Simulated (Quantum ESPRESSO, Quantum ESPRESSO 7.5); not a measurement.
## 1T-HfSSe, 1 layer, stepped through biaxial strain

Wanted: a table for 1T-HfSSe, 1 layer against biaxial strain, and what can be fitted to it.

Program: Quantum ESPRESSO 7.5. Level of theory: plane-wave DFT, PBE, GBRV ultrasoft pseudopotentials. Results are calculated unless marked as measured.

### 1. Starting point

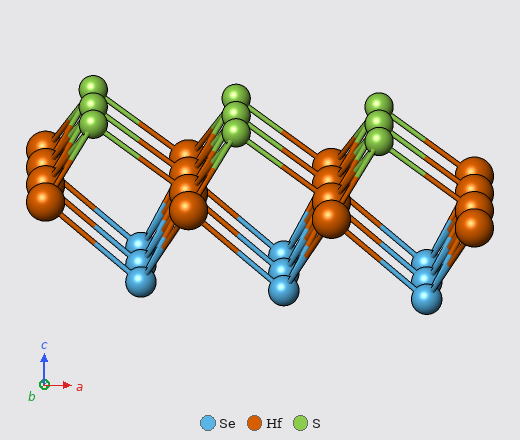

Start, viewed nearly edge on; selenium blue, hafnium orange, sulfur green. 3×3×1 cells are drawn. Some periodic images of atoms are drawn too.

The cell holds 3 atoms: 1 Se, 1 Hf and 1 S. Its edges and angles: a = 3.700 Å, b = 3.700 Å, c = 18.362 Å, α = 90.0°, β = 90.0°, γ = 120.0°. It derives from HfSSe. Vacuum lies along c.

Set-up: Cell and atoms are first relaxed; each strained cell is then held and the atoms relax in it. A periodic run with 15 Å of vacuum in the starting cell and a dipole correction gives the vacuum levels, and bands follow along a path.

Members -2, -1, 0, 1 and 2 took the same steps and show in the table alone.

This sheet is a model structure: its symmetry is held, and its stability is not tested here.

### 2. Relaxing cell and ions of the reference

What the set-up leaves free in this member is relaxed.

The input, ref.relax.in:

```
&control
  prefix = 'ref.relax'
  outdir = './out'
  pseudo_dir = './pseudo'
  nstep = 80
  forc_conv_thr = 0.0004
  calculation = 'vc-relax'
  etot_conv_thr = 1e-06
/
&system
  ibrav = 0
  nat = 3
  ntyp = 3
  ecutwfc = 50
  ecutrho = 250
  occupations = 'smearing'
  smearing = 'fd'
  degauss = 0.004
/
&electrons
  conv_thr = 1e-09
  mixing_beta = 0.4
  electron_maxstep = 120
  mixing_mode = 'plain'
/
&ions
/
&cell
  cell_dofree = '2Dxy'
  press_conv_thr = 0.3
/
ATOMIC_SPECIES
  Se  78.9710  se_pbe_v1.uspp.F.UPF
  Hf  178.4900  hf_pbe_v1.uspp.F.UPF
  S   32.0600  s_pbe_v1.4.uspp.F.UPF
CELL_PARAMETERS angstrom
  3.70000000000000 0.00000000000000 0.00000000000000
  -1.85000000000000 3.20429399400242 0.00000000000000
  0.00000000000000 0.00000000000000 18.36212157517727
ATOMIC_POSITIONS crystal
  Se  0.666666666700 0.333333333300 0.408449533966
  Hf  0.000000000000 0.000000000000 0.506608819506
  S   0.333333333300 0.666666666700 0.591550466034
K_POINTS automatic
  12 12 1 0 0 0
```

Run with:

```bash
> OMP_NUM_THREADS=1 mpirun -n 4 pw.x -nk 4 -in ref.relax.in > ref.relax.out
```

Log:

```text
Program PWSCF v.7.5 starts
[citation notice left out]

     Parallel version (MPI & OpenMP), running on       4 processor cores
     Number of MPI processes:                 4
     Threads/MPI process:                     1

     MPI processes distributed on     1 nodes
[...]
Current dimensions of program PWSCF are:
     Max number of different atomic species (ntypx) = 10
     Max number of k-points (npk) =  40000
     Max angular momentum in pseudopotentials (lmaxx) =  4
     Message from routine setup:
     using ibrav=0 with symmetry is DISCOURAGED, use correct ibrav instead

     K-points division:     npool     =       4
     Subspace diagonalization in iterative solution of the eigenvalue problem:
     a serial algorithm will be used

     G-vector sticks info
     --------------------
     sticks:   dense  smooth     PW     G-vecs:    dense   smooth      PW
     Sum         847     673    199                98233    70321   11251

     Using Slab Decomposition

     bravais-lattice index     =            0
     lattice parameter (alat)  =       6.9920  a.u.
     unit-cell volume          =    1469.1074 (a.u.)^3
     number of atoms/cell      =            3
     number of atomic types    =            3
     number of electrons       =        24.00
     number of Kohn-Sham states=           16
     kinetic-energy cutoff     =      50.0000  Ry
     charge density cutoff     =     250.0000  Ry
     scf convergence threshold =      1.0E-09
     mixing beta               =       0.4000
     number of iterations used =            8  plain     mixing
     energy convergence thresh.=      1.0E-06
     force convergence thresh. =      4.0E-04
     press convergence thresh. =      3.0E-01
     Exchange-correlation=  SLA  PW   PBX  PBC
                           (   1   4   3   4   0   0   0)
     nstep                     =           80

     celldm(1)=   6.991987  celldm(2)=   0.000000  celldm(3)=   0.000000
     celldm(4)=   0.000000  celldm(5)=   0.000000  celldm(6)=   0.000000

     crystal axes: (cart. coord. in units of alat)
               a(1) = (   1.000000   0.000000   0.000000 )
               a(2) = (  -0.500000   0.866025   0.000000 )
               a(3) = (   0.000000   0.000000   4.962736 )

     reciprocal axes: (cart. coord. in units 2 pi/alat)
               b(1) = (  1.000000  0.577350 -0.000000 )
               b(2) = (  0.000000  1.154701  0.000000 )
               b(3) = (  0.000000 -0.000000  0.201502 )

     PseudoPot. # 1 for Se read from file:
     ./pseudo/se_pbe_v1.uspp.F.UPF
     Pseudo is Ultrasoft + core correction, Zval =  6.0
     Generated by new atomic code, or converted to UPF format
     Using radial grid of  877 points,  6 beta functions with:
                l(1) =   0
                l(2) =   0
                l(3) =   1
                l(4) =   1
                l(5) =   2
                l(6) =   2
     Q(r) pseudized with  8 coefficients,  rinner =    1.300   1.300   1.300
                                                       1.300   1.300

     PseudoPot. # 2 for Hf read from file:
     ./pseudo/hf_pbe_v1.uspp.F.UPF
     Pseudo is Ultrasoft + core correction, Zval = 12.0
     Generated by new atomic code, or converted to UPF format
     Using radial grid of  921 points,  8 beta functions with:
                l(1) =   0
                l(2) =   0
                l(3) =   0
                l(4) =   1
                l(5) =   1
                l(6) =   2
                l(7) =   2
                l(8) =   3
     Q(r) pseudized with  6 coefficients,  rinner =    1.200   1.200   1.200
                                                       1.200   1.200   1.200
                                                       1.200

     PseudoPot. # 3 for S  read from file:
     ./pseudo/s_pbe_v1.4.uspp.F.UPF
     Pseudo is Ultrasoft + core correction, Zval =  6.0
     Generated by new atomic code, or converted to UPF format
     Using radial grid of  907 points,  6 beta functions with:
                l(1) =   0
                l(2) =   0
                l(3) =   1
                l(4) =   1
                l(5) =   2
                l(6) =   2
     Q(r) pseudized with  8 coefficients,  rinner =    1.300   1.300   1.300
                                                       1.300   1.300

     atomic species   valence    mass     pseudopotential
     Se                6.00    78.97100     Se( 1.00)
     Hf               12.00   178.49000     Hf( 1.00)
     S                 6.00    32.06000     S ( 1.00)

      6 Sym. Ops. (no inversion) found

   Cartesian axes

     site n.     atom                  positions (alat units)
         1        Se     tau(   1) = (   0.5000000   0.2886751   2.0270270  )
         2        Hf     tau(   2) = (   0.0000000   0.0000000   2.5141656  )
         3        S      tau(   3) = (  -0.0000000   0.5773503   2.9357085  )

     number of k points=    19  Fermi-Dirac smearing, width (Ry)=  0.0040
                       cart. coord. in units 2pi/alat
        k(    1) = (   0.0000000   0.0000000   0.0000000), wk =   0.0138889
        k(    2) = (   0.0000000   0.0962250   0.0000000), wk =   0.0833333
        k(    3) = (   0.0000000   0.1924501   0.0000000), wk =   0.0833333
        k(    4) = (   0.0000000   0.2886751   0.0000000), wk =   0.0833333
        k(    5) = (   0.0000000   0.3849002   0.0000000), wk =   0.0833333
        k(    6) = (   0.0000000   0.4811252   0.0000000), wk =   0.0833333
        k(    7) = (   0.0000000  -0.5773503   0.0000000), wk =   0.0416667
        k(    8) = (   0.0833333   0.1443376   0.0000000), wk =   0.0833333
        k(    9) = (   0.0833333   0.2405626   0.0000000), wk =   0.1666667
        k(   10) = (   0.0833333   0.3367877   0.0000000), wk =   0.1666667
[...]
k(   19) = (   0.3333333   0.5773503   0.0000000), wk =   0.0277778

     Dense  grid:    98233 G-vectors     FFT dimensions: (  36,  36, 180)

     Smooth grid:    70321 G-vectors     FFT dimensions: (  32,  32, 160)

     Estimated max dynamical RAM per process >     254.40 MB

     Estimated total dynamical RAM >     945.66 MB

     Check: negative core charge=   -0.000005

     Initial potential from superposition of free atoms

     starting charge      21.9999, renormalised to      24.0000

     negative rho (up, down):  1.193E-01 0.000E+00
     Starting wfcs are   21 randomized atomic wfcs

     total cpu time spent up to now is        2.3 secs

     per-process dynamical memory:    96.4 Mb

     Self-consistent Calculation

     iteration #  1     ecut=    50.00 Ry     beta= 0.40
[...]
Total force =     0.051184     Total SCF correction =     0.000038

     Computing stress (Cartesian axis) and pressure

     negative rho (up, down):  1.167E-01 0.000E+00
          total   stress  (Ry/bohr**3)                   (kbar)     P=      -11.21
  -0.00004013  -0.00000000   0.00000000           -5.90       -0.00        0.00
  -0.00000000  -0.00004013   0.00000000           -0.00       -5.90        0.00
   0.00000000  -0.00000000  -0.00014843            0.00       -0.00      -21.84

     Energy error            =      7.0E-03 Ry
     Gradient error          =      3.7E-02 Ry/Bohr
     Cell gradient error     =      5.9E+00 kbar

     number of scf cycles    =   3
     number of bfgs steps    =   2

     enthalpy           old  =    -226.9760724225 Ry
     enthalpy           new  =    -226.9830320200 Ry

     CASE: enthalpy          _new < enthalpy          _old

     new trust radius        =       0.1115800582 bohr
     new conv_thr            =       0.0000000009 Ry

     new unit-cell volume =   1443.82050 a.u.^3 (   213.95212 Ang^3 )
     density =      2.24705 g/cm^3

CELL_PARAMETERS (angstrom)
   3.668018834  -0.000000000   0.000000000
  -1.834009417   3.176597492   0.000000000
   0.000000000   0.000000000  18.362121575

ATOMIC_POSITIONS (crystal)
Se               0.6666666667        0.3333333333        0.4157577635
Hf              -0.0000000000       -0.0000000000        0.5063748214
S                0.3333333333        0.6666666667        0.5844762345

[...]
NEW-OLD atomic charge density approx. for the potential
     New effective cutoffs (rho, wfc):  254.16   50.87

     Check: negative core charge=   -0.000004

     negative rho (up, down):  1.165E-01 0.000E+00

     total cpu time spent up to now is       77.5 secs

     per-process dynamical memory:   103.7 Mb

[...]
!    total energy              =    -226.98824975 Ry
[...]
Total force =     0.014023     Total SCF correction =     0.000019
[...]
number of bfgs steps    =   3
[...]
new trust radius        =       0.0373950871 bohr
[...]
!    total energy              =    -226.98865641 Ry
[...]
Total force =     0.002050     Total SCF correction =     0.000020
[...]
number of bfgs steps    =   4
[...]
new trust radius        =       0.0084776759 bohr
[...]
!    total energy              =    -226.98878867 Ry
[...]
Total force =     0.000622     Total SCF correction =     0.000020
[...]
number of bfgs steps    =   5
[...]
WARNING: bfgs curvature condition failed, Theta= 0.948
     new trust radius        =       0.0093254435 bohr
[...]
!    total energy              =    -226.98891711 Ry
[...]
Total force =     0.000378     Total SCF correction =     0.000003
[...]
number of bfgs steps    =   6
[...]
new trust radius        =       0.0139881652 bohr
[...]
!    total energy              =    -226.98908117 Ry
[...]
Total force =     0.000542     Total SCF correction =     0.000010
[...]
number of bfgs steps    =   7
[...]
new trust radius        =       0.0209822478 bohr
[...]
!    total energy              =    -226.98926529 Ry
[...]
Total force =     0.000637     Total SCF correction =     0.000005
[...]
number of bfgs steps    =   8
[...]
new trust radius        =       0.0314733717 bohr
[...]
!    total energy              =    -226.98940393 Ry
[...]
Total force =     0.000505     Total SCF correction =     0.000005
[...]
number of bfgs steps    =   9
[...]
new trust radius        =       0.0108963747 bohr
[...]
Self-consistent Calculation

     iteration #  1     ecut=    50.00 Ry     beta= 0.40
     Davidson diagonalization with overlap
     ethr =  1.00E-06,  avg # of iterations =  2.3

     Threshold (ethr) on eigenvalues was too large:
     Diagonalizing with lowered threshold

     Davidson diagonalization with overlap
     ethr =  3.43E-08,  avg # of iterations =  3.8

     negative rho (up, down):  1.167E-01 0.000E+00

     total cpu time spent up to now is      250.9 secs

     total energy              =    -226.98941278 Ry
     estimated scf accuracy    <       0.00000385 Ry

[...]
iteration #  9     ecut=    50.00 Ry     beta= 0.40
[...]
negative rho (up, down):  1.167E-01 0.000E+00

[...]
End of self-consistent calculation

          k = 0.0000 0.0000 0.0000 (  8737 PWs)   bands (ev):

   -63.9168 -32.5529 -32.4714 -32.4714 -14.6459 -13.4342  -5.8253  -4.3221
    -4.3221  -2.6614  -1.4982  -1.4982   0.1573   0.1573   0.7802   2.9651

          k = 0.0000 0.0959 0.0000 (  8741 PWs)   bands (ev):

   -63.9165 -32.5509 -32.4816 -32.4737 -14.5739 -13.4325  -5.7426  -4.5035
    -4.2894  -2.5163  -2.0455  -1.7138   0.1842   0.4161   0.9745   3.1327

          k = 0.0000 0.1917 0.0000 (  8749 PWs)   bands (ev):

   -63.9157 -32.5455 -32.5090 -32.4800 -14.3716 -13.4267  -5.5247  -4.8318
    -4.2113  -3.1199  -2.2541  -2.0999   0.0181   0.9130   1.3303   2.8114

          k = 0.0000 0.2876 0.0000 (  8764 PWs)   bands (ev):

   -63.9145 -32.5474 -32.5370 -32.4885 -14.0835 -13.4111  -5.4141  -4.9796
    -4.1415  -4.0027  -2.4078  -2.3182  -0.2451   1.3658   1.6273   2.9682

          k = 0.0000 0.3835 0.0000 (  8776 PWs)   bands (ev):

   -63.9134 -32.5837 -32.5302 -32.4969 -13.8006 -13.3604  -5.7907  -4.9181
    -4.2347  -4.1281  -2.6514  -2.5646  -0.4621   1.7014   1.8891   3.5873

          k = 0.0000 0.4794 0.0000 (  8782 PWs)   bands (ev):

   -63.9126 -32.6104 -32.5248 -32.5031 -13.6474 -13.2433  -6.2596  -4.8786
    -4.1570  -4.0588  -2.9714  -2.6076  -0.5840   1.9326   2.0524   4.0756

[...]
the Fermi energy is    -1.0904 ev

!    total energy              =    -226.98941409 Ry
     estimated scf accuracy    <          9.0E-12 Ry
     smearing contrib. (-TS)   =      -0.00000123 Ry
     internal energy E=F+TS    =    -226.98941286 Ry

     The total energy is F=E-TS. E is the sum of the following terms:
     one-electron contribution =    -613.61612603 Ry
     hartree contribution      =     306.74283967 Ry
     xc contribution           =    -113.87939983 Ry
     ewald contribution        =     193.76327333 Ry

     convergence has been achieved in   9 iterations

     negative rho (up, down):  1.167E-01 0.000E+00

     Forces acting on atoms (cartesian axes, Ry/au):

     atom    1 type  1   force =    -0.00000000   -0.00000000    0.00007780
     atom    2 type  2   force =     0.00000000    0.00000000   -0.00020467
     atom    3 type  3   force =     0.00000000    0.00000000    0.00012687

     Total force =     0.000253     Total SCF correction =     0.000010

     Computing stress (Cartesian axis) and pressure

     negative rho (up, down):  1.167E-01 0.000E+00
          total   stress  (Ry/bohr**3)                   (kbar)     P=        0.18
   0.00000015   0.00000000   0.00000000            0.02        0.00        0.00
   0.00000000   0.00000015   0.00000000            0.00        0.02        0.00
   0.00000000   0.00000000   0.00000331            0.00        0.00        0.49

     Energy error            =      1.0E-05 Ry
     Gradient error          =      2.0E-04 Ry/Bohr
     Cell gradient error     =      2.2E-02 kbar

     number of scf cycles    =  11
     number of bfgs steps    =  10

     enthalpy           old  =    -226.9894039252 Ry
     enthalpy
```

Wall time 5.5 min (4 MPI ranks of Arm Neoverse V1, shared host); peak memory 1.1 GiB.

Step by step:

| step | energy less that of the first step (eV) | largest force (eV/Å) | volume (Å³) |
| --- | --- | --- | --- |
| 1 | 0.0000 | 1.7387 | 217.70 |
| 2 | -0.1175 | 1.3738 | 216.54 |
| 3 | -0.2121 | 0.9417 | 215.38 |
| 4 | -0.2831 | 0.2661 | 213.95 |
| 5 | -0.2887 | 0.0429 | 213.92 |
| 6 | -0.2905 | 0.0126 | 214.38 |
| 7 | -0.2922 | 0.0079 | 214.91 |
| 8 | -0.2944 | 0.0113 | 215.70 |
| 9 | -0.2970 | 0.0129 | 216.88 |
| 10 | -0.2988 | 0.0099 | 218.67 |
| 11 | -0.2990 | 0.0053 | 219.29 |
| 12 | -0.2990 | 0.0026 | 219.31 |
| 13 | -0.2986 | 0.0018 | 219.31 |

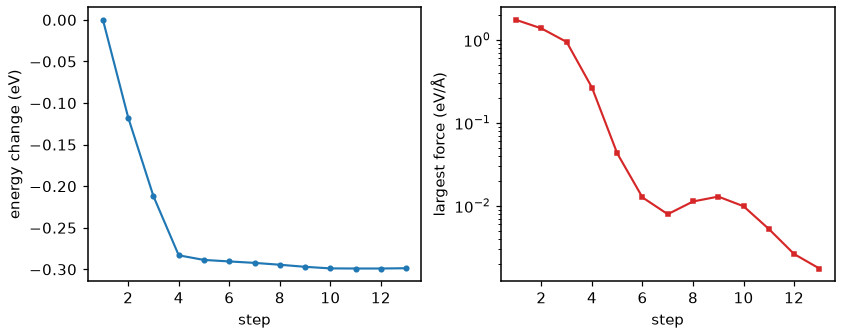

Energy and largest force along the relaxation.

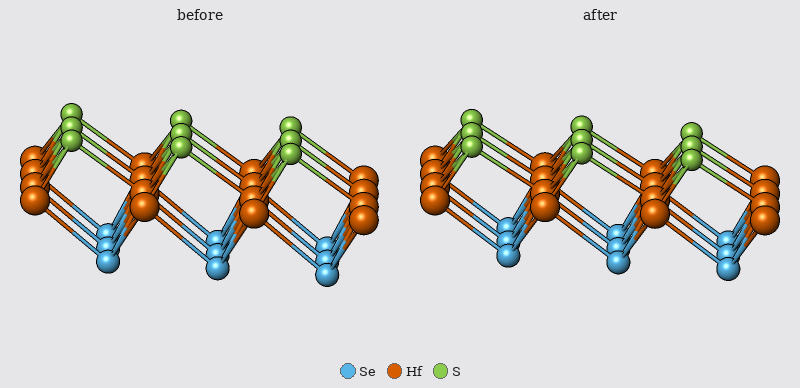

Before and after, at one scale.

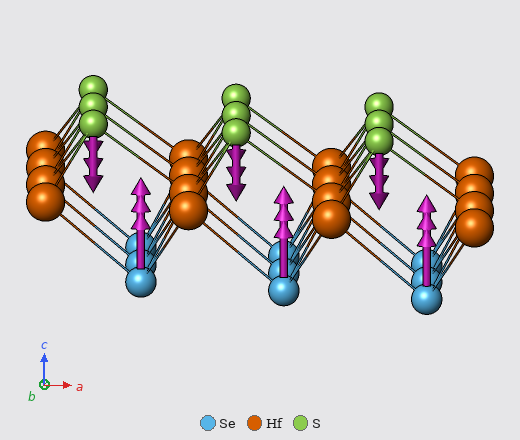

Displacements in the relaxation, exaggerated, measured against the changing cell; the longest in the cell stands for 0.18 Å. 3×3×1 cells are drawn. Some periodic images of atoms are drawn too.

| cell as run | before | after | change |
| --- | --- | --- | --- |
| a (Å) | 3.700 | 3.714 | +0.4 % |
| b (Å) | 3.700 | 3.714 | +0.4 % |

The atoms that moved most (Å, along periodic axes as changes of fractional coordinates times the final cell, across vacuum about the mean position):

| atom | dx | dy | dz | length |
| --- | --- | --- | --- | --- |
| Se1 | 0.000 | 0.000 | 0.176 | 0.176 |
| S3 | 0.000 | 0.000 | -0.174 | 0.174 |

The relaxed structure:

```
Se Hf S
1.0
     3.71363    0.00000    0.00000
    -1.85682    3.21610    0.00000
     0.00000    0.00000   18.36212
Se Hf S
1 1 1
Direct
  0.66667 0.33333 0.41802
  0.00000 0.00000 0.50651
  0.33333 0.66667 0.58208
```

 The last row is no step: it is a fresh SCF in the final cell with a new plane-wave basis, +0 meV from the row before.

Read from the output:

| Item | Value |
| --- | --- |
| free energy | -3088.3480 eV |
| Fermi energy | -1.091 eV |

(Continued in part 2 of 7.)

[Logs are printed without paths, hosts, clocks, repeated set-up lines and the standing remarks that a program may print on its own settings, such as how far it seeks lower states.]

[Hosts, paths, dates, database ids (printed as entryN), source tags and the programs' standing remarks are cut or masked in the printed files.]

[Maps of the electrostatic potential energy from the unnamed code leave out the sawtooth potential of an applied field or a dipole correction, so their vacuum need not be flat; planar profiles and work functions include it.]
